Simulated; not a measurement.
# interstitial Ge in Si: molecular dynamics

Aim: see whether the interstitial stays in its void or moves on. The start is relaxed first. Runs: 150 steps of 3 fs under a Nosé-Hoover thermostat at 1200 K; 250 steps of 3 fs under a Nosé-Hoover thermostat at 1680 K. The host cell (diamond) has 16 atoms; the extra atom is the last.

All numbers below are computed with an electronic-structure code (DFT PBE+D3(BJ), plane waves, PAW, scalar-relativistic, no spin polarisation).

### 1 The system as given

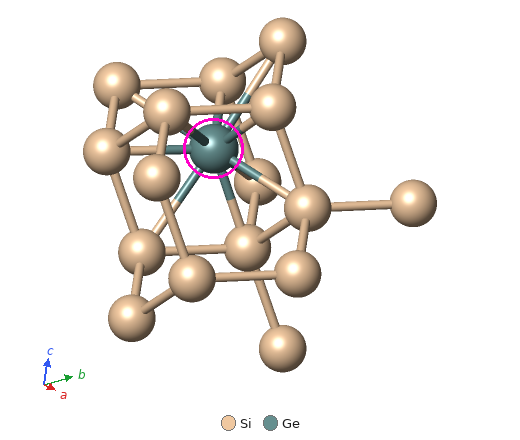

The starting structure, seen slightly off an axis (silicon light orange, germanium teal). Each atom of the cell is drawn once, at one copy chosen for all pictures, so bonds across the cell's faces may be missing. Ringed: Ge17.

Coordinates:

```
Si Ge
1.0
     0.00000    5.43000    5.43000
     5.43000    0.00000    5.43000
     5.43000    5.43000    0.00000
Si Ge
16 1
Cartesian
  0.0000 0.0000 0.0000
  1.3575 1.3575 1.3575
  2.7150 2.7150 0.0000
  4.0725 4.0725 1.3575
  2.7150 0.0000 2.7150
  4.0725 1.3575 4.0725
  5.4300 2.7150 2.7150
  6.7875 4.0725 4.0725
  0.0000 2.7150 2.7150
  1.3575 4.0725 4.0725
  2.7150 5.4300 2.7150
  4.0725 6.7875 4.0725
  2.7150 2.7150 5.4300
  4.0725 4.0725 6.7875
  5.4300 5.4300 5.4300
  6.7875 6.7875 6.7875
  6.7731 6.7773 9.5515
```

### 2 Preparing the start

input.yaml

```yaml
accuracy: low
crystal:
  lattice:
    - [0.0, 5.43, 5.43]
    - [5.43, 0.0, 5.43]
    - [5.43, 5.43, 0.0]
  atoms:
    - { symbol: Si, position: [0.0, 0.0, 0.0] }
    - { symbol: Si, position: [0.125, 0.125, 0.125] }
    - { symbol: Si, position: [0.0, 0.0, 0.5] }
    - { symbol: Si, position: [0.125, 0.125, 0.625] }
    - { symbol: Si, position: [0.0, 0.5, 0.0] }
    - { symbol: Si, position: [0.125, 0.625, 0.125] }
    - { symbol: Si, position: [0.0, 0.5, 0.5] }
    - { symbol: Si, position: [0.125, 0.625, 0.625] }
    - { symbol: Si, position: [0.5, 0.0, 0.0] }
    - { symbol: Si, position: [0.625, 0.125, 0.125] }
    - { symbol: Si, position: [0.5, 0.0, 0.5] }
    - { symbol: Si, position: [0.625, 0.125, 0.625] }
    - { symbol: Si, position: [0.5, 0.5, 0.0] }
    - { symbol: Si, position: [0.625, 0.625, 0.125] }
    - { symbol: Si, position: [0.5, 0.5, 0.5] }
    - { symbol: Si, position: [0.625, 0.625, 0.625] }
    - { symbol: Ge, position: [0.8798987, 0.8791262, 0.3682147] }
basis:
  ecutwfc: 420.0
kpoints:
  mp_grid: { grid: [2, 2, 2] }
hamiltonian:
  xc: pbe
  dispersion: d3bj
  pseudopotentials: { kind: paw, paw: { folder: soft_1 } }
scf:
  occupations: { method: fermi_dirac, width: 0.02 }
  lower_state_search: "off"
relax:
  f_tol: 0.08
  max_steps: 25
  adjacent_minimum: "off"
output:
  write_density: true
  write_potential: true
  elf: true
  volumetric_format: npy
```

Launch:

```sh
$ dft run input.yaml --threads 1 --pin off --max-ram 3072MiB --backend cpu --events-out ev --progress --plain --runs-dir out
```

The log of the run, shortened:

```text
Warning: RAYON_NUM_THREADS=1 ignored (pool sized by the plan → 1); use --threads N
[...]
Pseudopotentials: kind: paw
Pseudopotential: Si, paw, valence charge 4, recommended cutoff 420 eV (normal), <dir>
Pseudopotential: Ge, paw, valence charge 14, recommended cutoff 420 eV (normal), <dir>
Functional definition: PBE
[...]
Crystal: 17 atoms, lattice volume = 320.206 Å³
Basis set: ecut = 420 eV, 6231 PW (Γ), exchange–correlation on 108×108×108 points (8 copies of the dense FFT grid, shifted against one another)
Bands: 56, of which v1, the nominal top of the filled ones, is band 39 counted from 1 (38 counted from 0)
Symmetry: 1 space group operations
Space group: P1 (ITA 1), of the structure as read, at distance tolerance 6.8e-5 Å
k-points: 8
[...]
relax step   1: F+E_penalty+E_count = -14468.67336990 eV  Δ(F+E_penalty+E_count) = +0.000e0 eV  max|allowed force component| = 1.114e0 eV/Å  Δτ_max = 0.0000 Å  (7 SCF iters, dr2 threshold 1.00e-4 eV, accepted)
[...]
relax step   3: F+E_penalty+E_count = -14469.01652923 eV  Δ(F+E_penalty+E_count) = -3.481e-2 eV  max|allowed force component| = 6.045e-2 eV/Å  Δτ_max = 0.0287 Å  (5 SCF iters, dr2 threshold 8.31e-6 eV, accepted)
[...]
relax step   4: F+E_penalty+E_count = -14469.01652965 eV  Δ(F+E_penalty+E_count) = -4.209e-7 eV  max|allowed force component| = 6.049e-2 eV/Å  Δτ_max = 0.0000 Å  (3 SCF iters, accepted)
[...]
SCF iter   5: F=—  HF=-14469.015930 eV  |F-HF|=—  |Δ(HF+E_count)|=   6.27e-7  Δρ=1.20e-5  dr2=9.04e-7  ethr=4.43e-9  ⟨swp⟩=2.0  Hψ=682  notcnv=0  defer=80
```

### 3 The output, continued: start relaxed

Output, continued:

```text
SCF iter   6: F=—  HF=-14469.015930 eV  |F-HF|=—  |Δ(HF+E_count)|=   6.76e-8  Δρ=5.55e-6  dr2=1.29e-7  ethr=1.16e-9  ⟨swp⟩=2.0  Hψ=681  notcnv=0  defer=80
SCF iter   7: F=-14469.015930 eV  HF=-14469.015930 eV  |F-HF|=2.21e-9  |Δ(HF+E_count)|=   7.46e-8  Δρ=8.98e-7  dr2=3.29e-9  ethr=1.28e-10  ⟨swp⟩=9.0  Hψ=2545  notcnv=0
SCF 5 converged in 7 iterations: F = -14469.015930 eV  dr2 = 3.29e-9
relax step   5: F+E_penalty+E_count = -14469.01593022 eV  Δ(F+E_penalty+E_count) = +5.994e-4 eV  max|allowed force component| = 6.040e-2 eV/Å  Δτ_max = 0.0163 Å  (7 SCF iters, rejected (line search))
Initial density: read from a saved state, or passed on in memory by an earlier SCF of this step, an earlier step, the calling program or the single point that the run made first
iter 1 solved again at ethr=5.69e-7 eV; its pass at ethr=3.10e-3 eV (dr2=4.44e-4 eV) is discarded
SCF iter   1: F=—  HF=-14469.016562 eV  |F-HF|=—  |Δ(HF+E_count)|=         —  Δρ=3.37e-6  dr2=6.66e-8  ethr=5.69e-7  ⟨swp⟩=5.2  Hψ=3698  notcnv=0
eigensolver tolerance schedule: the retry pair's looser diagonalisation over-reported the residual by 6667.34 of it (diagonalisation noise at an unbounded share of the residual, at the tolerance the schedule requests for it); recorded, not acted on — ethr = c·dr2/N_el stays at c = 1.0e-1
preconditioner: auto → Resta (q_TF=auto, 2.156 Å⁻¹)  ε∞=5.5  [insulator: Δε(μ)=0.264 eV  Ē_g=8.030 eV  σ=0.020 eV  W_gap=0.63  n_scr=58 (ndim 8)  ℏωp=17.1 eV  f_vac=0.000  D(μ)=8.97/eV (n_scr^D=58)  ε∞_Penn≈5.5]
SCF iter   2: F=—  HF=-14469.016530 eV  |F-HF|=—  |Δ(HF+E_count)|=   3.19e-5  Δρ=2.24e-6  dr2=2.78e-8  ethr=8.54e-11  ⟨swp⟩=10.0  Hψ=2877  notcnv=0
SCF iter   3: F=-14469.016530 eV  HF=-14469.016530 eV  |F-HF|=6.13e-9  |Δ(HF+E_count)|=   1.89e-8  Δρ=1.25e-6  dr2=8.87e-9  ethr=3.56e-11  ⟨swp⟩=6.0  Hψ=2451  notcnv=0
SCF 6 converged in 3 iterations: F = -14469.016530 eV  dr2 = 8.87e-9
relax step   6: F+E_penalty+E_count = -14469.01652967 eV  Δ(F+E_penalty+E_count) = -2.507e-8 eV  max|allowed force component| = 6.049e-2 eV/Å  Δτ_max = 0.0000 Å  (3 SCF iters, accepted)
NSCF: frozen V_eff on 8 k-points
the band table was solved once a step of the walk had ended and its energy, with any forces and stress, was formed, with the checks that follow a solve (2363 applications of the Hamiltonian). They found nothing against the state; the energy, forces and stress were not computed again (output.eigenvalues in the input reference)
SCF converged after 3 iterations
Free energy (F): -14469.016530 eV
Harris-Foulkes:  -14469.016530 eV  (|F-HF|=6.13e-9)
Internal energy: -14469.005295 eV  (E = F + TS)
E sigma→0 (E₀):  -14469.010912 eV
Entropy (-TS):   -0.011235 eV (-0.661 meV/atom)
Fermi energy:    7.588483 eV
--- Per-component energies (eV) ---
  E_band       = -49.014396
  E_kinetic    = 759.452505
  E_local      = -3493.206227  (includes V_loc(G=0)·N_el)
  E_nonlocal   = 580.534008
  E_hartree    = 1625.815956
  E_xc         = -981.866101
  E_vxc        = -838.072437  (∫ρ·V_xc dr)
  E_paw        = -10194.429710  (= ΣΔE_a)
  E_vpaw       = -309.356779  (= ΣTr[D̂ρ^β])
  E_aug_tail   = 0.000619  (compensation charges beyond the density's cutoff)
  E_ewald      = -2759.638481
  E_disp       = -5.667866  (pairwise vdW)
  E_smearing   = -0.011235  (= −TS)
  E_closure    = 0.000000  (closes the sum)
  Σ components = -14469.016530   (vs F -14469.016530, Δ=0.00e0)
--- Forces (eV/Å), atoms counted from 1 ---
  atom   1  Si    -0.01283593    -0.01173469     0.02114675
  atom   2  Si    -0.00358523    -0.00349636    -0.00191704
  atom   3  Si     0.00322448     0.00439703     0.01877463
  atom   4  Si     0.00078274     0.00045703    -0.00316231
  atom   5  Si     0.02377552    -0.02231147    -0.02468761
  atom   6  Si    -0.00113454    -0.00746496     0.00831415
  atom   7  Si    -0.01159448     0.00553839     0.00547239
  atom   8  Si     0.00359580     0.00382620     0.00514478
  atom   9  Si    -0.02240066     0.02395631    -0.02501061
  atom  10  Si    -0.00797619    -0.00155490     0.00873385
  atom  11  Si     0.00482479    -0.01095029     0.00501398
  atom  12  Si     0.00431803     0.00411480     0.00556357
  atom  13  Si     0.02689439     0.02674974     0.02228308
  atom  14  Si     0.00018515     0.00013919    -0.00051530
  atom  15  Si    -0.02715728    -0.02740000     0.02421995
  atom  16  Si    -0.00079831     0.00014322    -0.00887934
  atom  17  Ge     0.01988160     0.01559074    -0.06049397
  max |Σ_I F_I| component: 9.48e-7 eV/Å
--- Band table (eV; the first three rows and the last of 8) ---
  k-point 0: bands = ["-17.6269", "-17.6267", "-17.6266", "-17.6134", "-17.6133", "-5.8848", "-3.3416", "-2.9697", "-2.9663", "-2.9650", "-2.4357", "-1.1243", "-1.1233", "-1.1229", "-0.8742", "-0.8737", "-0.6250", "-0.0894", "-0.0891", "-0.0864", "3.2224", "3.2240", "3.2257", "3.8563", "4.1393", "4.1421", "4.1447", "5.5156", "5.5184", "5.5208", "5.5844", "5.5848", "5.8062", "5.8098", "5.8141", "6.7693", "6.7744", "6.7844", "7.3173", "7.3260", "7.3350", "7.5992", "7.6013", "7.9784", "7.9937", "8.0023", "8.2886", "8.7452", "8.7543", "8.7624", "9.7163", "9.7224", "9.7300", "10.0818", "10.0818", "10.1745"]
  k-point 1: bands = ["-17.6269", "-17.6267", "-17.6266", "-17.6134", "-17.6133", "-5.5529", "-4.3464", "-3.0806", "-2.7528", "-2.7488", "-2.3932", "-2.2769", "-2.2741", "-0.7597", "0.0385", "0.4811", "0.4826", "0.5757", "0.5781", "1.5224", "2.7345", "2.7400", "2.7417", "3.0102", "3.3711", "3.3738", "3.4369", "4.1451", "4.1481", "4.6814", "4.6817", "4.7700", "4.8116", "5.7169", "6.0418", "6.0423", "6.1016", "6.1023", "7.2390", "8.0964", "8.1096", "8.4464", "8.4466", "8.8187", "8.8836", "9.4144", "9.4208", "9.9314", "10.4567", "10.4598", "10.6067", "11.0247", "11.0258", "11.3572", "11.3595", "11.6926"]
  k-point 2: bands = ["-17.6269", "-17.6267", "-17.6266", "-17.6134", "-17.6133", "-5.5546", "-4.3422", "-3.0752", "-2.7569", "-2.7502", "-2.3957", "-2.2759", "-2.2730", "-0.7811", "0.0549", "0.4801", "0.4808", "0.5757", "0.5779", "1.5346", "2.7393", "2.7441", "2.7496", "3.0050", "3.3675", "3.3716", "3.4318", "4.1386", "4.1422", "4.6808", "4.6812", "4.7755", "4.8152", "5.7066", "6.0445", "6.0455", "6.1039", "6.1044", "7.2458", "8.0844", "8.1077", "8.4525", "8.4525", "8.8140", "8.8851", "9.3843", "9.3975", "9.9273", "10.4606", "10.4638", "10.6250", "11.0398", "11.0454", "11.3563", "11.3598", "11.6977"]
  k-point 7: bands = ["-17.6269", "-17.6267", "-17.6266", "-17.6134", "-17.6133", "-5.5536", "-4.3447", "-3.0783", "-2.7555", "-2.7485", "-2.3943", "-2.2772", "-2.2730", "-0.7689", "0.0460", "0.4802", "0.4823", "0.5750", "0.5784", "1.5275", "2.7343", "2.7430", "2.7456", "3.0082", "3.3690", "3.3736", "3.4348", "4.1417", "4.1464", "4.6813", "4.6814", "4.7721", "4.8131", "5.7124", "6.0428", "6.0436", "6.1025", "6.1035", "7.2424", "8.0885", "8.1114", "8.4487", "8.4489", "8.8168", "8.8841", "9.4004", "9.4124", "9.9299", "10.4577", "10.4622", "10.6142", "11.0310", "11.0342", "11.3565", "11.3599", "11.6948"]
--- Relaxed structure (6 steps of the walk, 5 accepted, 0 SCFs on fresh bases) ---
  F+E_penalty+E_count = -14469.01652967 eV   max|allowed force component| = 6.049e-2 eV/Å
  atoms:
    - { symbol: Si, position: [0.004304512984851701, 0.004332544174695385, -0.013316762052618974] }
    - { symbol: Si, position: [0.12962048220209743, 0.12964668316966993, 0.12033011177234407] }
    - { symbol: Si, position: [0.0038697368519072864, 0.003882002809603831, 0.5043704712230596] }
    - { symbol: Si, position: [0.1263697381970136, 0.12614635782449482, 0.6231319734605896] }
    - { symbol: Si, position: [-0.0020424975917500143, 0.500746887370947, 0.0006005940210010718] }
    - { symbol: Si, position: [0.12939913499109784, 0.6206228007331229, 0.12035928024385317] }
    - { symbol: Si, position: [0.0033860073945023716, 0.4896461535024852, 0.5035546910438662] }
    - { symbol: Si, position: [0.12919461251700098, 0.6207333968203337, 0.6295264469481818] }
    - { symbol: Si, position: [0.5007290542719455, -0.0019699043299477303, 0.0005707700989845965] }
    - { symbol: Si, position: [0.6206572280973333, 0.12939273333236323, 0.12036365778790081] }
    - { symbol: Si, position: [0.48986732933963595, 0.0033255411002212354, 0.5034665137609863] }
    - { symbol: Si, position: [0.6207748016778454, 0.12918092086517313, 0.6294869364247994] }
    - { symbol: Si, position: [0.500556168537382, 0.500548808122182, 0.0002922523229533791] }
    - { symbol: Si, position: [0.6246284521978113, 0.6246913076959796, 0.12549724336384271] }
    - { symbol: Si, position: [0.5004030338635079, 0.5003904704688289, 0.4989745384244849] }
    - { symbol: Si, position: [0.6209569882955541, 0.6209274548416612, 0.6291143359947903] }
    - { symbol: Ge, position: [0.877223916172264, 0.8768820414981858, 0.3718916451609823] }
```

It took 52 s on 1 thread of Arm Neoverse V1, shared host; peak memory 0.55 GiB.

The steps of the relaxation:

```tsv
step	energy from step 1 (eV/cell)	largest force component (eV/Å)
1	0.0000	1.1143
2	-0.3083	0.3646
3	-0.3432	0.0605
4	-0.3432	0.0605
5x	-0.3426	0.0604
6	-0.3432	0.0605
```

Step 1 is the start. Step 4 solves the same geometry again. 1 step was tried and not accepted (5; marked x where the table lists them).

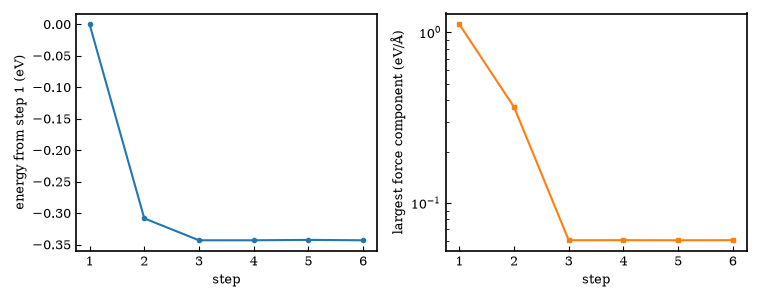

Energy and largest force along the relaxation.

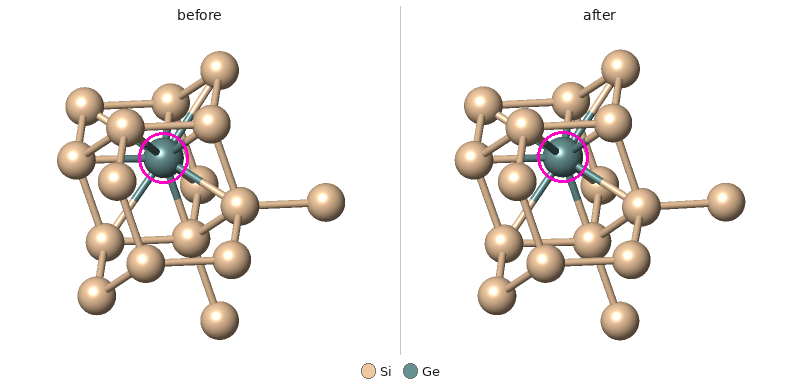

Before and after, at one scale. Each atom of the cell is drawn once, at one copy chosen for all pictures, so bonds across the cell's faces may be missing.

Largest move: Si1, 0.08 Å.

### 4 Run 1

150 steps of 3 fs under a Nosé-Hoover thermostat at 1200 K, from the relaxed start.

input.yaml

```yaml
accuracy: low
crystal:
  lattice:
    - [0.0, 5.43, 5.43]
    - [5.43, 0.0, 5.43]
    - [5.43, 5.43, 0.0]
  atoms:
    - { symbol: Si, position: [0.00430451, 0.00433254, -0.01331676] }
    - { symbol: Si, position: [0.12962048, 0.12964668, 0.12033011] }
    - { symbol: Si, position: [0.00386974, 0.003882, 0.50437047] }
    - { symbol: Si, position: [0.12636974, 0.12614636, 0.62313197] }
    - { symbol: Si, position: [-0.0020425, 0.50074689, 0.00060059] }
    - { symbol: Si, position: [0.12939913, 0.6206228, 0.12035928] }
    - { symbol: Si, position: [0.00338601, 0.48964615, 0.50355469] }
    - { symbol: Si, position: [0.12919461, 0.6207334, 0.62952645] }
    - { symbol: Si, position: [0.50072905, -0.0019699, 0.00057077] }
    - { symbol: Si, position: [0.62065723, 0.12939273, 0.12036366] }
    - { symbol: Si, position: [0.48986733, 0.00332554, 0.50346651] }
    - { symbol: Si, position: [0.6207748, 0.12918092, 0.62948694] }
    - { symbol: Si, position: [0.50055617, 0.50054881, 0.00029225] }
    - { symbol: Si, position: [0.62462845, 0.62469131, 0.12549724] }
    - { symbol: Si, position: [0.50040303, 0.50039047, 0.49897454] }
    - { symbol: Si, position: [0.62095699, 0.62092745, 0.62911434] }
    - { symbol: Ge, position: [0.87722392, 0.87688204, 0.37189165] }
basis:
  ecutwfc: 420.0
kpoints:
  mp_grid: { grid: [2, 2, 2] }
hamiltonian:
  xc: pbe
  dispersion: d3bj
  pseudopotentials: { kind: paw, paw: { folder: soft_1 } }
scf:
  occupations: { method: fermi_dirac, width: 0.02 }
  lower_state_search: "off"
md:
  timestep: 3.0
  n_steps: 150
  ensemble: nvt_nose_hoover
  temperature: 1200.0
  initial_velocities: maxwell_boltzmann
  seed: 211149
  nose_hoover: { tau: 100.0, chain_length: 5 }
```

Launch:

```sh
$ dft run input.yaml --threads 1 --pin off --max-ram 3072MiB --backend cpu --events-out ev --progress --plain --runs-dir out
```

The log of the run, shortened:

```text
Warning: md: disabling space-group detection — thermal motion breaks the input geometry's symmetry, so no spatial operation reduces the k-mesh or symmetrises the density; time reversal is kept, so that k and −k are solved as one point where they differ and the mesh holds both, and exact [...]
Warning: RAYON_NUM_THREADS=1 ignored (pool sized by the plan → 1); use --threads N
[...]
[... 4 set-up lines as earlier in the session ...]
[...]
md step    10: t =    30.00 fs  T =   610.8 K  F+E_penalty+E_count = -14467.75495054 eV  E_kin = 1.263178 eV  conserved = -14466.52198691 eV  (7 SCF iters, 3 dispersion substeps)
[...]
md step    15: t =    45.00 fs  T =   783.0 K  F+E_penalty+E_count = -14468.03310792 eV  E_kin = 1.619443 eV  conserved = -14466.52280673 eV  (6 SCF iters, 3 dispersion substeps)
[...]
md step    20: t =    60.00 fs  T =   543.6 K  F+E_penalty+E_count = -14467.43881531 eV  E_kin = 1.124279 eV  conserved = -14466.51721003 eV  (7 SCF iters, 3 dispersion substeps)
md step    21: t =    63.00 fs  T =   527.1 K  F+E_penalty+E_count = -14467.38677687 eV  E_kin = 1.090073 eV  conserved = -14466.51777428 eV  (6 SCF iters, 3 dispersion substeps)
```

### 5 The output, continued: dynamics from the start

The log, continued, shortened:

```text
md step    22: t =    66.00 fs  T =   523.0 K  F+E_penalty+E_count = -14467.36038876 eV  E_kin = 1.081636 eV  conserved = -14466.51889795 eV  (5 SCF iters, 3 dispersion substeps)
[...]
md step    33: t =    99.00 fs  T =   685.8 K  F+E_penalty+E_count = -14467.43833416 eV  E_kin = 1.418338 eV  conserved = -14466.52040258 eV  (6 SCF iters, 3 dispersion substeps)
[...]
  atom   5  Si     1.87036251     0.24923527    -0.47437552
  atom   6  Si    -0.68602907     0.01006402    -0.13542258
  atom   7  Si    -0.23307322    -0.93203860    -0.05727002
  atom   8  Si     0.57197607    -1.21252432     0.39351516
[...]
--- Band table (eV; the first three rows and the last of 8) ---
[...]
--- MD trajectory: 150 steps, t = 0.0 → 450.0 fs ---
  final state: T = 1265.1 K   F+E_penalty+E_count = -14466.49786396 eV   E_kin = 2.616452 eV
  conserved energy: peak-to-peak 3.621e-2 eV (2.130e-3 eV/atom) over 450.0 fs
```

Wall time 16 min (1 thread of Arm Neoverse V1, shared host); peak memory 0.62 GiB.

[end of part 1 of 3]
